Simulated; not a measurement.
# HfTe2 (model cell, started as fluorite): from the cell to its phonons, part 2 of 2

Wanted: phonon frequencies of HfTe2 (model cell, started as fluorite) and what follows from them.

DFT PBEsol, scalar-relativistic, plane waves, PAW; PAW set soft_1.

So far. Step 3 (Relaxing to small forces for the phonons): The forces vanish by symmetry and the pressure is 0.000 GPa, within the tolerances set. The cell now holds 28.44 Å³/atom. The relaxed cell has a = 6.988 Å (conventional setting).

The structure was built from a prototype and need not be the compound's stable phase.

### 4. Modes at Γ

The zone centre comes first: it holds the modes that light can see, as far as symmetry allows. No field response is asked, since the mesh shows no gap.

Input file input.yaml:

```yaml
crystal:
  lattice:
    - [0.0, 3.4941924676, 3.4941924676]
    - [3.4941924676, 0.0, 3.4941924676]
    - [3.4941924676, 3.4941924676, 0.0]
  atoms:
    - { symbol: Hf, position: [0.0, 0.0, 0.0] }
    - { symbol: Te, position: [0.25, 0.25, 0.25] }
    - { symbol: Te, position: [0.75, 0.75, 0.75] }
kpoints:
  mp_grid: { grid: [12, 12, 12] }
hamiltonian:
  xc: pbesol
  pseudopotentials: { kind: paw, paw: { folder: soft_1 }, xc_functional: pbe }
scf:
  occupations: { method: methfessel_paxton, width: 0.2 }
output:
  eigenvalues: true
phonons:
  method: dfpt
```

Launch:

```bash
$ dft run input.yaml --threads 4 --pin off --max-ram 10240MiB --backend cpu --events-out ev --progress --plain --runs-dir out
```

Numbers of over 12 decimals in the logs are rounded to 6 here.

The program printed:

```text
zone centre: on kpoints.mp_grid the ground state, and the responses unless they are solved on pairs of k-points, stand on 163 of the mesh's 1728 k-points, reduced under 8 symmetry operations, with k and −k counted as one. Each operation leaves every solved displacement unchanged or reverses it
[...]
Crystal: 3 atoms, lattice volume = 85.324 Å³
Basis set: ecut = 420 eV, 1687 PW (Γ), exchange–correlation on 72×72×72 points (8 copies of the dense FFT grid, shifted against one another)
Bands: 35, of which v1, the nominal top of the filled ones, is band 29 counted from 1 (28 counted from 0)
Symmetry: 48 space group operations
k-points: 163 of 1728 (irreducible under 8 space group operations, time reversal used)
[...]
SCF iter   1: F=—  HF=-29405.740351 eV  |F-HF|=—  |Δ(HF+E_count)|=         —  Δρ=7.94e-2  dr2=1.37e1  ethr=3.10e-3  ⟨swp⟩=5.9  Hψ=21654  notcnv=0
[...]
SCF iter  14: F=-29403.283134 eV  HF=-29403.283134 eV  |F-HF|=7.28e-12  |Δ(HF+E_count)|=  7.28e-12  S|Δr|=    0.00e0  Δρ=1.87e-8  dr2=2.08e-13  ethr=1.00e-12  ⟨swp⟩=5.9  Hψ=24581  notcnv=0
SCF 1 converged in 14 iterations: F = -29403.283134 eV  dr2 = 2.08e-13
[...]
DFPT response loops at Γ: preconditioner auto → Kerker (q_TF=auto, 2.558 Å⁻¹) (partly filled bands, converged f_vac=0.072); β = 1.00, the filter's whole step (`scf.mixing.beta` (0.50) is not read by the response loops under this deck's `scf.mixing.preconditioner`; to damp them name `kerker` or `kerker_dos`, under which they read `scf.mixing.beta`, and type it under 1.00, their step now; both keys bind the ground state too); Broyden in place of MSR1
SCF converged after 14 iterations
[...]
Free energy (F): -29403.283134 eV
[...]
Internal energy: -29403.292039 eV  (E = F + TS)
E sigma→0 (E₀):  -29403.285361 eV
Entropy (-TS):   0.008904 eV (2.968 meV/atom)
Fermi energy:    12.315039 eV
[...]
--- Band table (eV; the first three rows and the last of 163) ---
  k-point 0: bands = [... 25 lower, 7.5504, 11.8134, 11.8134, 11.8134, 12.2248, 12.2248, 15.1888, 15.2227, ... 2 higher]
  k-point 1: bands = [... 25 lower, 7.7012, 11.3894, 11.3894, 11.4608, 12.6002, 12.6002, 14.7386, 15.2229, ... 2 higher]
  k-point 2: bands = [... 25 lower, 8.0865, 10.7042, 10.8446, 10.8446, 12.9321, 12.9321, 14.1930, 15.3274, ... 2 higher]
  k-point 162: bands = [... 25 lower, 9.1882, 9.1882, 10.8822, 12.5286, 13.0623, 13.1490, 14.5242, 14.5242, ... 2 higher]
--- Phonons (Γ-DFPT): 2 representative perturbations + reference, on 163 of 1728 k-points (Σ response iterations 6) ---
  k mesh reduced under 8 symmetry operations, with k and −k counted as one. Each operation leaves every solved displacement unchanged or reverses it
  ASR residual: 8.545e-5 → 0.000e0 eV/Å²; symmetrization residual: 3.287e-6 eV/Å²
  ASR residual per site (eV/Å²): 6.68e-5 8.55e-5 8.55e-5
  Γ frequencies (cm⁻¹): 0.00 0.00 0.00 101.29 101.29 101.29 121.29 121.29 121.29
  non-analytic LO–TO correction: not included (Born effective charges unavailable; polar crystals: no LO–TO splitting at Γ)
```

The job ended after 52 s (4 threads of Arm Neoverse V1, shared host; peak memory 1.7 GiB).

The column dr2 measures how far the density is from self-consistency, as an energy; F and HF (Harris–Foulkes) agree once it is small.

Numbers from this step:

```yaml
sum_rule_residual_before_enforcement: 8.55e-5 eV/Å²
point_group: m-3m
highest_optical_mode_at_the_zone_centre_no_lo_to_term: 121.3 cm⁻¹
lowest_optical_zone_centre_mode: 101.3 cm⁻¹
```

Patterns of degenerate modes are one choice out of their space. Modes at Γ, with each element's share of the kinetic energy:

| mode | frequency (cm⁻¹) | symmetry | Hf % | Te % |
| --- | --- | --- | --- | --- |
| 1 | 0.0 | acoustic | 41 | 59 |
| 2 | 0.0 | acoustic | 41 | 59 |
| 3 | 0.0 | acoustic | 41 | 59 |
| 4 | 101.3 | T1u | 59 | 41 |
| 5 | 101.3 | T1u | 59 | 41 |
| 6 | 101.3 | T1u | 59 | 41 |
| 7 | 121.3 | T2g | 0 | 100 |
| 8 | 121.3 | T2g | 0 | 100 |
| 9 | 121.3 | T2g | 0 | 100 |

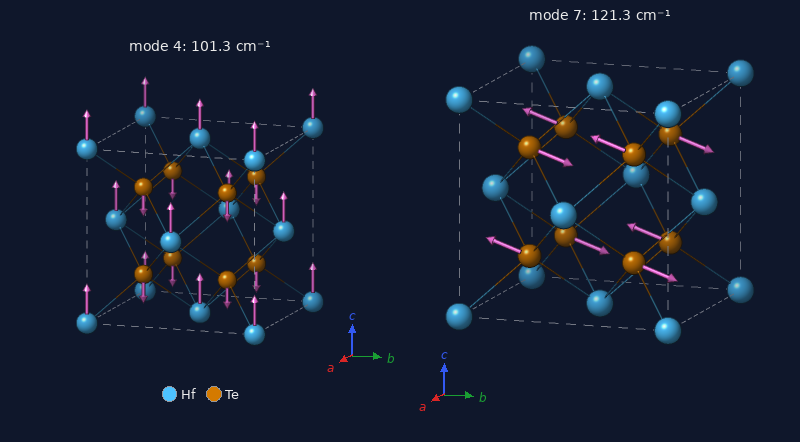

Displacement patterns of modes 4 and 7 at Γ; arrows are exaggerated. Some periodic images of atoms are drawn too.

Before it was imposed, the acoustic sum rule was missed by 8.5e-5 eV/Å². Small misses are needed for a sound result but don't prove that mesh and cutoff are converged. The lowest optical mode is real, 101 cm⁻¹.

### 5. Phonons on a q mesh

Stability and thermal properties need the whole zone. Linear response on a 4×4×4 q mesh gives force constants as far as a supercell of that size would.

input.yaml, as its differences from that of step 4:

```diff
@@ -20 +20,8 @@
   method: dfpt
+  qmesh: [4, 4, 4]
+  temperatures: { t_max: 1000, t_step: 50 }
+  qpath:
+    path:
+      - [[0.0, 0.0, 0.0], [0.5, 0.0, 0.5], [0.625, 0.25, 0.625]]
+      - [[0.375, 0.375, 0.75], [0.0, 0.0, 0.0], [0.5, 0.5, 0.5], [0.5, 0.25, 0.75], [0.5, 0.0, 0.5]]
+    npoints: 10
```

The program printed:

```text
Warning: phonons: the dynamical matrix that this run interpolates holds no multipole term above the dipole-dipole one, and a site of this crystal is no centre of inversion, so its interpolated transverse optical and acoustic branches and sound speeds can stay off near Gamma, and the density of states and the thermodynamics with them. What a run solves at a wave vector of phonons.qpoints, Gamma apart, where the deck admits one, is free of this, and under fd what a larger phonons.supercell samples
[...]
Crystal: 3 atoms, lattice volume = 85.324 Å³
Basis set: ecut = 420 eV, 1687 PW (Γ), exchange–correlation on 72×72×72 points (8 copies of the dense FFT grid, shifted against one another)
Bands: 35, of which v1, the nominal top of the filled ones, is band 29 counted from 1 (28 counted from 0)
Symmetry: 48 space group operations
k-points: 72 of 1728
[...]
SCF iter   1: F=—  HF=-29405.740341 eV  |F-HF|=—  |Δ(HF+E_count)|=         —  Δρ=7.94e-2  dr2=1.37e1  ethr=3.10e-3  ⟨swp⟩=5.9  Hψ=9529  notcnv=0
[...]
SCF iter  14: F=-29403.283134 eV  HF=-29403.283134 eV  |F-HF|=3.64e-12  |Δ(HF+E_count)|=  3.64e-12  S|Δr|=    0.00e0  Δρ=1.88e-8  dr2=2.11e-13  ethr=1.00e-12  ⟨swp⟩=5.8  Hψ=10847  notcnv=0
SCF 1 converged in 14 iterations: F = -29403.283134 eV  dr2 = 2.11e-13
[...]
SCF iter   6: F=-29403.283134 eV  HF=-29403.283134 eV  |F-HF|=0.00e0  |Δ(HF+E_count)|=  7.28e-12  S|Δr|=    0.00e0  Δρ=1.05e-7  dr2=5.88e-12  ethr=1.00e-12  ⟨swp⟩=2.5  Hψ=5249  notcnv=0
SCF 2 converged in 6 iterations: F = -29403.283134 eV  dr2 = 5.88e-12
phonons: the bands overlap, so this run is a metal and interpolates without the dipole-dipole term. If the crystal is really an insulator or semiconductor, its LO-TO splitting is missing
NSCF: frozen V_eff on 72 k-points
[...]
DFPT response loops at q = (0, 0, 0) (fractional): preconditioner auto → Kerker (q_TF=auto, 2.558 Å⁻¹) (partly filled bands, converged f_vac=0.072); β = 1.00, the filter's whole step (`scf.mixing.beta` (0.50) is not read by the response loops under this deck's `scf.mixing.preconditioner`; to damp them name `kerker` or `kerker_dos`, under which they read `scf.mixing.beta`, and type it under 1.00, their step now; both keys bind the ground state too); Broyden in place of MSR1
[...]
phonons.qmesh, q = [0.0000, 0.2500, -0.5000]: its response loops start from zero, take more passes and end by a threshold: the memory limit or budget leaves too little room for the subspace of the ground state's own states beside the solves, or none could be made (phonons.method)
[...]
SCF converged after 14 iterations
[...]
Free energy (F): -29403.283134 eV
[...]
Internal energy: -29403.292039 eV  (E = F + TS)
E sigma→0 (E₀):  -29403.285361 eV
Entropy (-TS):   0.008904 eV (2.968 meV/atom)
Fermi energy:    12.315039 eV
[...]
--- Band table (eV; the first three rows and the last of 72) ---
  k-point 0: bands = [... 25 lower, 7.5504, 11.8134, 11.8134, 11.8134, 12.2248, 12.2248, 15.1888, 15.2227, ... 2 higher]
  k-point 1: bands = [... 25 lower, 7.7012, 11.3894, 11.3894, 11.4608, 12.6002, 12.6002, 14.7386, 15.2229, ... 2 higher]
  k-point 2: bands = [... 25 lower, 8.0865, 10.7042, 10.8446, 10.8446, 12.9321, 12.9321, 14.1930, 15.3274, ... 2 higher]
  k-point 71: bands = [... 25 lower, 9.1882, 9.1882, 10.8822, 12.5286, 13.0623, 13.1490, 14.5242, 14.5242, ... 2 higher]
--- Phonons (Γ-DFPT): 2 representative perturbations + reference (Σ response iterations 6) ---
  ASR residual: 8.506e-5 → 0.000e0 eV/Å²; symmetrization residual: 3.413e-6 eV/Å²
  ASR residual per site (eV/Å²): 6.59e-5 8.51e-5 8.51e-5
  Γ frequencies (cm⁻¹): 0.00 0.00 0.00 101.29 101.29 101.29 121.29 121.29 121.29
--- Phonons (arbitrary-q DFPT): 8 irreducible q on the 4×4×4 mesh ---
  q = [0.0000, 0.0000, 0.0000] (star 1, of the zone-centre solve; hermiticity 1.54e-6, symmetrization 6.30e-12): -0.00 -0.00 0.00 101.29 101.29 101.29 121.29 121.29 121.29
  q = [0.0000, 0.0000, 0.2500] (star 8, 2 solved perturbations on 936 of 1728 k-point pairs; hermiticity 5.52e-6, symmetrization 7.91e-12): 30.83 30.83 56.97 95.00 102.35 102.35 112.57 117.48 117.48
[...]
q = [0.0000, 0.2500, 0.2500] (star 6, 4 solved perturbations in 1608 linear systems a pass and spin channel, the states on 510 of 1728 k-point pairs; hermiticity 3.34e-6, symmetrization 1.38e-12): 13.50 13.50 78.77 81.15 86.72 86.72 121.53 125.16 125.16
[...]
sum rule: each row above includes the acoustic sum rule's correction from the zone centre's row sums; it moved no ω² by more than (0.43 cm⁻¹)²
  mesh force constants: q→R imaginary residual 8.83e-18; ASR residual 8.506e-5 → 0.000e0 eV/Å²; symmetrization residual 4.441e-15 eV/Å²
  interpolated dispersion: 62 rows × 9 modes
  density of states and harmonic sums: on the 16×16×16 q-mesh, interpolated from the force constants of a 4×4×4 supercell (no non-analytic term)
  largest difference from the sums on the solved wave vectors: F 5.32e-2 eV, S 6.05e-5 and C_V 9.25e-6 eV/K
  zero-point energy: 0.045803 eV/cell   skipped modes (ω ≤ 0): 42, of them read as no rigid motion or as one in doubt: 39 (2.717e-1 modes/cell left out, lowest -107.54 cm⁻¹)   left out of the sums: 3.03e-2 of the cell's modes: C_V's classical limit lies that fraction below 3 k_B per atom; for a crystal, a wire or a layer, F and S can be off by more, and a phonons.interpolated_qmesh denser along its periods is the remedy for the sampling
```

Wall time 49 min (4 threads); peak memory 7.5 GiB; 3.2 h of CPU time.

Numbers from this step:

- sum-rule residual before enforcement: 8.51e-5 eV/Å²
- lowest frequency on the path: -107.5 cm⁻¹
- highest frequency on the path or at a solved wavevector: 144.5 cm⁻¹
- lowest mode on the q mesh (acoustic modes at Γ apart): -107.5 cm⁻¹

Frequencies (cm⁻¹) solved at each irreducible wavevector; negative means imaginary. Frequencies by wavevector, by row:

| q in reciprocal lattice units | star | mode 1 | mode 2 | mode 3 | mode 4 | mode 5 | mode 6 | mode 7 | mode 8 | mode 9 |
| --- | --- | --- | --- | --- | --- | --- | --- | --- | --- | --- |
| 0 0 0 | 1 | 0 | 0 | 0 | 101.3 | 101.3 | 101.3 | 121.3 | 121.3 | 121.3 |
| 0 0 0.25 | 8 | 30.8 | 30.8 | 57 | 95 | 102.3 | 102.3 | 112.6 | 117.5 | 117.5 |
| 0 0 -0.5 | 4 | 38.9 | 38.9 | 83.4 | 98 | 104.7 | 104.7 | 105.5 | 109.9 | 109.9 |
| 0 0.25 0.25 | 6 | 13.5 | 13.5 | 78.8 | 81.2 | 86.7 | 86.7 | 121.5 | 125.2 | 125.2 |
| 0 0.25 -0.5 | 24 | 11.3 | 31.4 | 47.8 | 71.8 | 85 | 94.1 | 120 | 121.3 | 132.6 |
| 0 0.25 -0.25 | 12 | 25.1 | 45.9 | 69.7 | 80.7 | 96.2 | 100.3 | 109.3 | 111.3 | 128.1 |
| 0 -0.5 -0.5 | 3 | -107.5 | 18.9 | 18.9 | 75.2 | 75.2 | 101 | 126.2 | 126.2 | 144.5 |
| 0.25 -0.5 -0.25 | 6 | -25.9 | 28.9 | 47.9 | 65 | 65 | 107.5 | 107.5 | 133.2 | 134.4 |

Interpolated from a 4×4×4 q mesh. Phonon branches along the path, in cm⁻¹:

| point | branch 1 | branch 2 | branch 3 | branch 4 | branch 5 | branch 6 | branch 7 | branch 8 | branch 9 |
| --- | --- | --- | --- | --- | --- | --- | --- | --- | --- |
| Γ | 0 | 0 | 0 | 101 | 101 | 101 | 121 | 121 | 121 |
| X | -108 | 19 | 19 | 75 | 75 | 101 | 126 | 126 | 144 |
| U | -61 | 35 | 46 | 65 | 82 | 98 | 120 | 122 | 139 |
| jump to K | -61 | 35 | 46 | 65 | 82 | 98 | 120 | 122 | 139 |
| Γ | 0 | 0 | 0 | 101 | 101 | 101 | 121 | 121 | 121 |
| L | 39 | 39 | 83 | 98 | 105 | 105 | 105 | 110 | 110 |
| W | -26 | 29 | 48 | 65 | 65 | 108 | 108 | 133 | 134 |
| X | -108 | 19 | 19 | 75 | 75 | 101 | 126 | 126 | 144 |

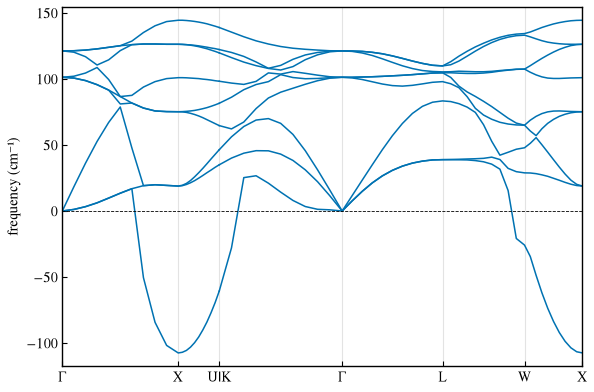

Phonon branches along the path.

The phonon density of states has structure finer than the step of the table below, so its rows give means over 20 cm⁻¹, whole bins alone (the curve runs from -107 to 145 cm⁻¹). Peaks (cm⁻¹: height): 41.0: 0.0922, 77.0: 0.102, 99.0: 0.130, 125.0: 0.166.

Tetrahedra on a 16×16×16 mesh, mean over bins of 2 cm-1. Interpolated from a 4×4×4 q mesh. Table of phonon density of states by wavenumber; means over each step:

| wavenumber (cm⁻¹) | phonon density of states (1/cm⁻¹/cell) |
| --- | --- |
| -80 | 0.00256 |
| -60 | 0.00316 |
| -40 | 0.00301 |
| -20 | 0.00268 |
| 0 | 0.00499 |
| 20 | 0.0380 |
| 40 | 0.0610 |
| 60 | 0.0305 |
| 80 | 0.0765 |
| 100 | 0.0919 |
| 120 | 0.113 |

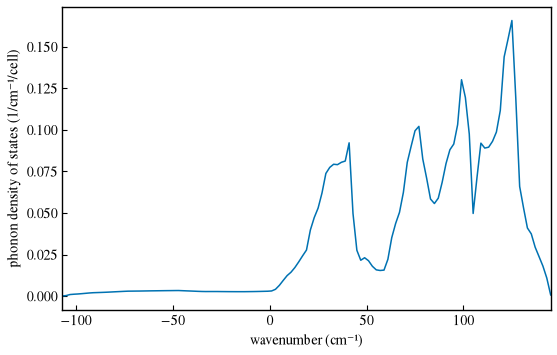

Phonon density of states, plotted against wavenumber.

The partial phonon density of states has structure finer than the step of the table below, so its rows give means over 10 cm⁻¹, whole bins alone (the curve runs from -115 to 158 cm⁻¹). Peaks (cm⁻¹: height): Hf 39.8: 0.0556, 75.9: 0.0499, 98.3: 0.0472; Te 31.2: 0.0311, 75.9: 0.0559, 124.1: 0.141.

Phonopy on the run's constants, 15x15x15 mesh, Gaussian sigma 2.0 cm-1. Interpolated from a 4×4×4 q mesh. Partial phonon density of states against wavenumber; means over each step; values in 1/cm⁻¹/cell:

| wavenumber (cm⁻¹) | Hf | Te |
| --- | --- | --- |
| -110 | 0 | 2.1e-4 |
| -100 | 0 | 0.00124 |
| -90 | 0 | 0.00202 |
| -80 | 0 | 0.00311 |
| -70 | 0 | 0.00313 |
| -60 | 7.5e-7 | 0.00210 |
| -50 | 2.4e-5 | 0.00513 |
| -40 | 3.6e-5 | 0.00373 |
| -30 | 2.8e-5 | 0.00165 |
| -20 | 8.5e-5 | 0.00177 |
| -10 | 8.9e-5 | 0.00136 |
| 0 | 6.6e-4 | 9.4e-4 |
| 10 | 0.00478 | 0.00811 |
| 20 | 0.0203 | 0.0179 |
| 30 | 0.0445 | 0.0269 |
| 40 | 0.0454 | 0.0252 |
| 50 | 0.0109 | 0.0112 |
| 60 | 0.0109 | 0.0136 |
| 70 | 0.0360 | 0.0323 |
| 80 | 0.0338 | 0.0457 |
| 90 | 0.0280 | 0.0474 |
| 100 | 0.0376 | 0.0633 |
| 110 | 0.0130 | 0.0719 |
| 120 | 0.00893 | 0.115 |
| 130 | 0.00443 | 0.0736 |
| 140 | 4.7e-4 | 0.0203 |
| 150 | 4.3e-6 | 6.8e-4 |

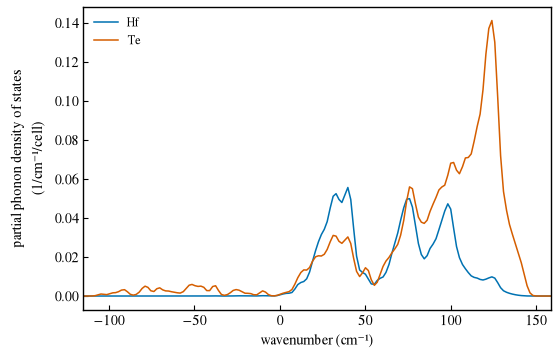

Partial phonon density of states, plotted against wavenumber.

Symmetry leaves 8 wavevectors to solve. The lowest mode among them, the acoustic zeros apart, lies at q = (0, -0.5, -0.5) and is imaginary, 107.5i cm⁻¹, so the energy falls along it.

### 6. Another isotope, element Hf, natural mass 178.486 amu

An isotope changes the mass and not the force constants, so no new electronic calculation is needed; the shifts show which modes move this element.

The same force constants with the mass of Hf changed from 178.486 to 173.940 u (phonopy, no LO-TO term). Both lists are sorted by frequency; levels can cross, so a row need not hold one and the same mode. Modes under 3 cm⁻¹ are left out. Isotope shifts, by row:

| q | rank | natural mass (cm⁻¹) | changed mass (cm⁻¹) |
| --- | --- | --- | --- |
| 0 0 0 | 4 | 101.3 | 102.1 |
| 0 0 0 | 5 | 101.3 | 102.1 |
| 0 0 0 | 6 | 101.3 | 102.1 |
| 0 0 0 | 7 | 121.3 | 121.3 |
| 0 0 0 | 8 | 121.3 | 121.3 |
| 0 0 0 | 9 | 121.3 | 121.3 |
| 0 0 0.25 | 1 | 30.83 | 31.03 |
| 0 0 0.25 | 2 | 30.83 | 31.03 |
| 0 0 0.25 | 3 | 56.97 | 57.36 |
| 0 0 0.25 | 4 | 95 | 95.54 |
| 0 0 0.25 | 5 | 102.3 | 103 |
| 0 0 0.25 | 6 | 102.3 | 103 |
| 0 0 0.25 | 7 | 112.6 | 112.6 |
| 0 0 0.25 | 8 | 117.5 | 117.5 |
| 0 0 0.25 | 9 | 117.5 | 117.5 |
| 0 0 -0.5 | 1 | 38.94 | 39.25 |
| 0 0 -0.5 | 2 | 38.94 | 39.25 |
| 0 0 -0.5 | 3 | 83.41 | 84.44 |
| 0 0 -0.5 | 4 | 97.95 | 97.95 |
| 0 0 -0.5 | 5 | 104.7 | 105.2 |
| 0 0 -0.5 | 6 | 104.7 | 105.2 |
| 0 0 -0.5 | 7 | 105.5 | 105.5 |
| 0 0 -0.5 | 8 | 109.9 | 109.9 |
| 0 0 -0.5 | 9 | 109.9 | 109.9 |
| 0 0.25 0.25 | 1 | 13.5 | 13.59 |
| 0 0.25 0.25 | 2 | 13.5 | 13.59 |
| 0 0.25 0.25 | 3 | 78.77 | 79.56 |
| 0 0.25 0.25 | 4 | 81.15 | 81.15 |
| 0 0.25 0.25 | 5 | 86.72 | 87.19 |
| 0 0.25 0.25 | 6 | 86.72 | 87.19 |
| 0 0.25 0.25 | 7 | 121.5 | 121.9 |
| 0 0.25 0.25 | 8 | 125.2 | 125.2 |
| 0 0.25 0.25 | 9 | 125.2 | 125.2 |

A mode of this element alone would shift by +1.30 %. The highest zone-centre frequency without the field goes from 121.3 to 121.3 cm⁻¹ (+0.0 %). The product of the frequency ratios over all optical modes at Γ is 1.023; the product rule, (m/m′)^(3k/2) (M′/M)^(3/2) with k = 1 such atoms and M the mass of the cell, gives 1.023.

### 7. Isotope substitution, element Te, natural mass 127.6 amu

The same for Te, from 127.60 to 129.91 u.

The same force constants with the mass of Te changed from 127.600 to 129.906 u (phonopy, no LO-TO term). Both lists are sorted by frequency; levels can cross, so a row need not hold one and the same mode. Modes under 3 cm⁻¹ are left out. Isotope shifts, by row:

| q | rank | natural mass (cm⁻¹) | changed mass (cm⁻¹) |
| --- | --- | --- | --- |
| 0 0 0 | 4 | 101.3 | 100.9 |
| 0 0 0 | 5 | 101.3 | 100.9 |
| 0 0 0 | 6 | 101.3 | 100.9 |
| 0 0 0 | 7 | 121.3 | 120.2 |
| 0 0 0 | 8 | 121.3 | 120.2 |
| 0 0 0 | 9 | 121.3 | 120.2 |
| 0 0 0.25 | 1 | 30.83 | 30.7 |
| 0 0 0.25 | 2 | 30.83 | 30.7 |
| 0 0 0.25 | 3 | 56.97 | 56.73 |
| 0 0 0.25 | 4 | 95 | 94.52 |
| 0 0 0.25 | 5 | 102.3 | 101.9 |
| 0 0 0.25 | 6 | 102.3 | 101.9 |
| 0 0 0.25 | 7 | 112.6 | 111.6 |
| 0 0 0.25 | 8 | 117.5 | 116.4 |
| 0 0 0.25 | 9 | 117.5 | 116.4 |
| 0 0 -0.5 | 1 | 38.94 | 38.8 |
| 0 0 -0.5 | 2 | 38.94 | 38.8 |
| 0 0 -0.5 | 3 | 83.41 | 83.38 |
| 0 0 -0.5 | 4 | 97.95 | 97.08 |
| 0 0 -0.5 | 5 | 104.7 | 104.1 |
| 0 0 -0.5 | 6 | 104.7 | 104.1 |
| 0 0 -0.5 | 7 | 105.5 | 104.5 |
| 0 0 -0.5 | 8 | 109.9 | 109 |
| 0 0 -0.5 | 9 | 109.9 | 109 |
| 0 0.25 0.25 | 1 | 13.5 | 13.44 |
| 0 0.25 0.25 | 2 | 13.5 | 13.44 |
| 0 0.25 0.25 | 3 | 78.77 | 78.61 |
| 0 0.25 0.25 | 4 | 81.15 | 80.43 |
| 0 0.25 0.25 | 5 | 86.72 | 86.27 |
| 0 0.25 0.25 | 6 | 86.72 | 86.27 |
| 0 0.25 0.25 | 7 | 121.5 | 120.7 |
| 0 0.25 0.25 | 8 | 125.2 | 124.1 |
| 0 0.25 0.25 | 9 | 125.2 | 124.1 |

A mode of this element alone would shift by -0.89 %. The highest zone-centre frequency without the field goes from 121.3 to 120.2 cm⁻¹ (-0.9 %). The product of the frequency ratios over all optical modes at Γ is 0.963; the product rule, (m/m′)^(3k/2) (M′/M)^(3/2) with k = 2 such atoms and M the mass of the cell, gives 0.963.

### 8. Summary of results

- space group after relaxation (within 0.01 Å): Fm-3m
- volume per atom: 28.4 Å³
- electronic character: no gap on this mesh
- highest optical mode at the zone centre (no LO-TO term): 121 cm⁻¹
- lowest optical zone-centre mode: 101 cm⁻¹
- lowest mode on the q mesh (acoustic modes at Γ apart): -108 cm⁻¹
- highest frequency on the path or at a solved wavevector: 145 cm⁻¹
- imaginary modes on the 4×4×4 q mesh: yes

What this shows: Modes are clearly imaginary (beyond 10i cm⁻¹) at 2 of the 8 irreducible wavevectors, most at q = (0, -0.5, -0.5) (107.5i cm⁻¹), so this structure is not a minimum of the energy. The optical modes at Γ span 101 to 121 cm⁻¹. The highest mode in this list at Γ, 121.3 cm⁻¹, is mostly motion of Te (100 % of the kinetic energy). With no gap, or one that is small against the smearing, the frequencies hang on the k mesh and the smearing, most of all near Kohn anomalies. Spin-orbit coupling is left out, which can matter for the heavy elements here. The PAW files were made for PBE and serve the other functionals too. The starting cell was built on a prototype and not taken from a measurement, so the phase need not exist. These are harmonic frequencies at zero temperature: anharmonic shifts, linewidths and thermal expansion are left out.

[Logs are printed without paths, hosts, clocks, repeated set-up lines and the standing remarks that a program may print on its own settings, such as how far it seeks lower states.]

[Hosts, paths, dates, database ids (printed as entryN), source tags and the programs' standing remarks are cut or masked in the printed files.]
